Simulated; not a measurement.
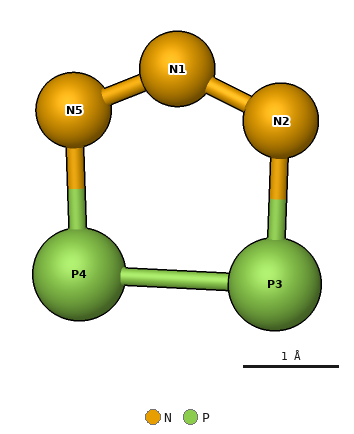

**Figure 1.** The structure as given in the input (ball-and-stick view, seen at a tilt; atoms are numbered from 1 in the order of the input).

# P₂N₃: geometry relaxation

The run: geometry relaxation of P₂N₃, multiplicity 2. Method and program: UKS PBE0-D4/def2-TZVPPD.

Figures and captions count atoms from 1; the log counts them from 0 in places.

The program's output:
```
The last accepted step is kept in [file] (removed where the run ends without a failure and the disk answers)
Engine: dft, x86_64-unknown-linux-gnu
Functional definition: PBE0
  parameter a = 0.25
  parameter kappa = 0.804
  parameter beta = 0.06672455060314922
  exchange = (1 - a)*pbe_x(kappa = kappa, mu = beta*pi^2/3) + a*exact_x
  correlation = pbe_c(beta = beta)
1217 factors; their error is unknown
mean field evaluation 1: about -23025.2885 eV, gradient 4.2e1 eV
mean field evaluation 2: about -22927.5742 eV, gradient 1.4e2 eV
mean field evaluation 4: about -23033.3880 eV, gradient 1.2e1 eV
mean field evaluation 8: about -23033.9578 eV, gradient 1.8e-1 eV
mean field evaluation 16: about -23034.6201 eV, gradient 1.4e0 eV
mean field -23034.92689980 eV, -846.5179499336 hartree, gradient 2.5e-5 eV, S^2 0.758533; 2 other end points of the search recorded, 0 dependent functions left out
the calculation of the forces begins
reference -23034.92692804 eV, -846.5179509712 hartree; 26, 25 occupied and 181, 182 virtual orbitals, 1217 factors
relax step   1: F+E_penalty+E_count = -23035.09249973 eV  Δ(F+E_penalty+E_count) = +0.000e0 eV  max|allowed force component| = 1.375e0 eV/Å  Δτ_max = 0.0000 Å  (104 SCF iters, accepted)
these checks for a lower state are left out or cut short: starts, cluster_reference, orbital_swaps, neighbouring_geometries, increment
1217 factors; their error is unknown
mean field evaluation 32: about -23034.9265 eV, gradient 2.0e-2 eV
mean field -23034.99348520 eV, -846.5203969018 hartree, gradient 1.9e-5 eV, S^2 0.758213; 0 other end points of the search recorded, 0 dependent functions left out
the calculation of the forces begins
reference -23034.99351350 eV, -846.5203979419 hartree; 26, 25 occupied and 181, 182 virtual orbitals, 1217 factors
relax step   2: F+E_penalty+E_count = -23035.15918577 eV  Δ(F+E_penalty+E_count) = -6.669e-2 eV  max|allowed force component| = 4.553e-1 eV/Å  Δτ_max = 0.0245 Å  (47 SCF iters, accepted)
these checks for a lower state are left out or cut short: starts, cluster_reference, orbital_swaps, neighbouring_geometries, increment
1217 factors; their error is unknown
mean field -23035.00239933 eV, -846.5207244900 hartree, gradient 2.1e-5 eV, S^2 0.758012; 0 other end points of the search recorded, 0 dependent functions left out
the calculation of the forces begins
reference -23035.00242768 eV, -846.5207255320 hartree; 26, 25 occupied and 181, 182 virtual orbitals, 1217 factors
relax step   3: F+E_penalty+E_count = -23035.16797106 eV  Δ(F+E_penalty+E_count) = -8.785e-3 eV  max|allowed force component| = 1.441e-1 eV/Å  Δτ_max = 0.0181 Å  (48 SCF iters, accepted)
these checks for a lower state are left out or cut short: starts, cluster_reference, orbital_swaps, neighbouring_geometries, increment
1217 factors; their error is unknown
mean field -23035.00451346 eV, -846.5208021828 hartree, gradient 1.5e-5 eV, S^2 0.758003; 0 other end points of the search recorded, 0 dependent functions left out
the calculation of the forces begins
reference -23035.00454181 eV, -846.5208032246 hartree; 26, 25 occupied and 181, 182 virtual orbitals, 1217 factors
relax step   4: F+E_penalty+E_count = -23035.17008042 eV  Δ(F+E_penalty+E_count) = -2.109e-3 eV  max|allowed force component| = 1.426e-1 eV/Å  Δτ_max = 0.0129 Å  (49 SCF iters, accepted)
these checks for a lower state are left out or cut short: starts, cluster_reference, orbital_swaps, neighbouring_geometries, increment
1217 factors; their error is unknown
mean field -23035.00497635 eV, -846.5208191938 hartree, gradient 1.6e-5 eV, S^2 0.757868; 0 other end points of the search recorded, 0 dependent functions left out
the calculation of the forces begins
reference -23035.00500466 eV, -846.5208202342 hartree; 26, 25 occupied and 181, 182 virtual orbitals, 1217 factors
relax step   5: F+E_penalty+E_count = -23035.17062130 eV  Δ(F+E_penalty+E_count) = -5.409e-4 eV  max|allowed force component| = 6.846e-2 eV/Å  Δτ_max = 0.0054 Å  (49 SCF iters, accepted)
these checks for a lower state are left out or cut short: starts, cluster_reference, orbital_swaps, neighbouring_geometries, increment
1217 factors; their error is unknown
mean field evaluation 64: about -23035.0052 eV, gradient 1.9e-5 eV
mean field -23035.00520408 eV, -846.5208275627 hartree, gradient 1.9e-5 eV, S^2 0.757925; 0 other end points of the search recorded, 0 dependent functions left out
the calculation of the forces begins
reference -23035.00523240 eV, -846.5208286035 hartree; 26, 25 occupied and 181, 182 virtual orbitals, 1217 factors
relax step   6: F+E_penalty+E_count = -23035.17081879 eV  Δ(F+E_penalty+E_count) = -1.975e-4 eV  max|allowed force component| = 1.164e-3 eV/Å  Δτ_max = 0.0022 Å  (49 SCF iters, accepted)
1217 factors; their error is unknown
mean field evaluation 96: about -23034.8075 eV, gradient 1.4e0 eV
```

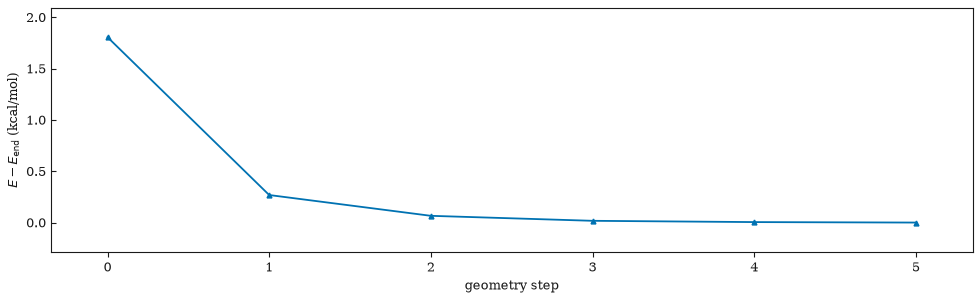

**Figure 2.** Progress of the relaxation, step by step (the first geometry is step 0 here and step 1 in the log).

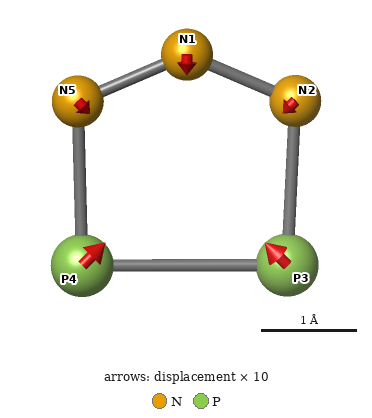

**Figure 3.** The starting structure with the displacements as red arrows, magnified 10 times (ball-and-stick view, seen at a tilt). The two geometries are laid on each other by the best rigid fit. The largest moves after the best rigid fit, 0.035 Å, are those of P3 and P4. Largest moves by element: P 0.035 Å, N 0.022 Å. Distances before and after: P3–P4 2.168 → 2.119 Å, N2–P3 1.745 → 1.708 Å, N1–N2 1.252 → 1.236 Å. After 5 geometry steps the energy has fallen by 1.81 kcal/mol. The largest force component goes from 1.4 to 0.0012 eV/Å. (Atoms are counted from 1 in the order of the input.)

```
mean field -23035.00520408 eV, -846.5208275627 hartree, gradient 5.3e-5 eV, S^2 0.757925; 3 other end points of the search recorded, 0 dependent functions left out
the calculation of the forces begins
reference -23035.00523240 eV, -846.5208286035 hartree; 26, 25 occupied and 181, 182 virtual orbitals, 1217 factors
Total energy: -23035.17084711 eV, -846.5269148318 hartree
Atom 0 at    -0.071774    -1.402285    -0.273949 Å, force    -0.000092    -0.000866    -0.000170 eV/Å
Atom 1 at     1.087784    -0.978864    -0.203111 Å, force     0.000454     0.000028    -0.000022 eV/Å
Atom 2 at     1.096106     0.697095     0.125145 Å, force    -0.001096     0.000459     0.000127 eV/Å
Atom 3 at    -1.019997     0.797072     0.166855 Å, force     0.001164     0.000477     0.000055 eV/Å
Atom 4 at    -1.182579    -0.871589    -0.158370 Å, force    -0.000431    -0.000098     0.000010 eV/Å
Dipole moment:     0.008866     0.173494     0.033898 e Å
```

Trajectory as extended XYZ (Å, eV, eV/Å), 6 frames, from step=1 to step=6:
```
5
Properties=species:S:1:pos:R:3:forces:R:3 step=1 energy=-23035.09250
N    -0.0728   -1.4240   -0.2782    0.0672   1.3753   0.2687
N     1.1002   -0.9924   -0.2075   -0.8564   0.3219   0.0853
P     1.1218    0.7197    0.1305   -0.9010  -0.9251  -0.1856
P    -1.0434    0.8225    0.1709    0.8051  -1.0118  -0.1928
N    -1.1962   -0.8843   -0.1592    0.8852   0.2397   0.0244
5
Properties=species:S:1:pos:R:3:forces:R:3 step=2 energy=-23035.15919
N    -0.0721   -1.4093   -0.2753    0.0241   0.4553   0.0889
N     1.0922   -0.9877   -0.2024   -0.2693   0.2424   0.0253
P     1.1007    0.7092    0.1245   -0.2397  -0.4477  -0.0584
P    -1.0234    0.8084    0.1721    0.1929  -0.4553  -0.1180
N    -1.1879   -0.8790   -0.1623    0.2920   0.2052   0.0621
5
Properties=species:S:1:pos:R:3:forces:R:3 step=3 energy=-23035.16797
N    -0.0716   -1.3993   -0.2734   -0.0101  -0.1441  -0.0281
N     1.0887   -0.9803   -0.2137    0.0329   0.1003   0.1109
P     1.0928    0.6971    0.1355    0.0788  -0.0305  -0.1049
P    -1.0166    0.8007    0.1572   -0.0822  -0.0611   0.0870
N    -1.1838   -0.8768   -0.1491   -0.0194   0.1354  -0.0649
5
Properties=species:S:1:pos:R:3:forces:R:3 step=4 energy=-23035.17008
N    -0.0716   -1.3991   -0.2733   -0.0082  -0.1426  -0.0279
N     1.0890   -0.9820   -0.2009    0.0143   0.0927  -0.0063
P     1.0937    0.6986    0.1228    0.0581  -0.0246   0.0206
P    -1.0175    0.7974    0.1696   -0.0595  -0.0093  -0.0272
N    -1.1840   -0.8735   -0.1615   -0.0047   0.0838   0.0408
5
Properties=species:S:1:pos:R:3:forces:R:3 step=5 energy=-23035.17062
N    -0.0719   -1.4045   -0.2744    0.0033   0.0685   0.0134
N     1.0862   -0.9778   -0.2027    0.0439  -0.0334  -0.0090
P     1.0955    0.6972    0.1250    0.0210  -0.0040   0.0011
P    -1.0194    0.7971    0.1671   -0.0214  -0.0014  -0.0022
N    -1.1809   -0.8706   -0.1584   -0.0468  -0.0296  -0.0033
5
Properties=species:S:1:pos:R:3:forces:R:3 step=6 energy=-23035.17082
N    -0.0718   -1.4023   -0.2739   -0.0001  -0.0009  -0.0002
N     1.0878   -0.9789   -0.2031    0.0005   0.0000   0.0000
P     1.0961    0.6971    0.1251   -0.0011   0.0005   0.0001
P    -1.0200    0.7971    0.1669    0.0012   0.0005   0.0001
N    -1.1826   -0.8716   -0.1584   -0.0004  -0.0001   0.0000
```

This output came from the following input.

Input file:
```yaml
crystal:
  periodic: [false, false, false]
  atoms:
    - { symbol: "N", position_ang: [-0.0728342, -1.42398979, -0.27819056] }
    - { symbol: "N", position_ang: [1.10018491, -0.99243365, -0.20745596] }
    - { symbol: P, position_ang: [1.12175302, 0.71968742, 0.13048213] }
    - { symbol: P, position_ang: [-1.04335384, 0.82248646, 0.17089993] }
    - { symbol: "N", position_ang: [-1.19620989, -0.88432044, -0.15916554] }
magnetization:
  spin_polarized: true
  initial_magnetization: 1
basis:
  gaussian: { orbitals: def2-TZVPPD.json }
hamiltonian:
  xc: pbe0
  dispersion: d4
relax:
  f_tol: 0.002
  max_steps: 150
```

Launched with:
```bash
dft run input.yaml --threads 4 --pin off --max-ram 10240MiB --backend cpu --events-out ev --progress --plain --runs-dir out
```

Summary:

```csv
quantity,value
outcome,converged
total energy,−23035.1708 eV
mean-field energy,−23035.0052 eV
⟨S²⟩,0.758
SCF solution under orbital rotations,stable
largest force (length of the vector) at the end,0.001 eV/Å
hardware,"4 threads of AMD EPYC (Zen 3), 189 GiB of memory available, shared host"
wall time,3.9 min (CPU time 6.9 min)
peak memory,0.71 GiB
```
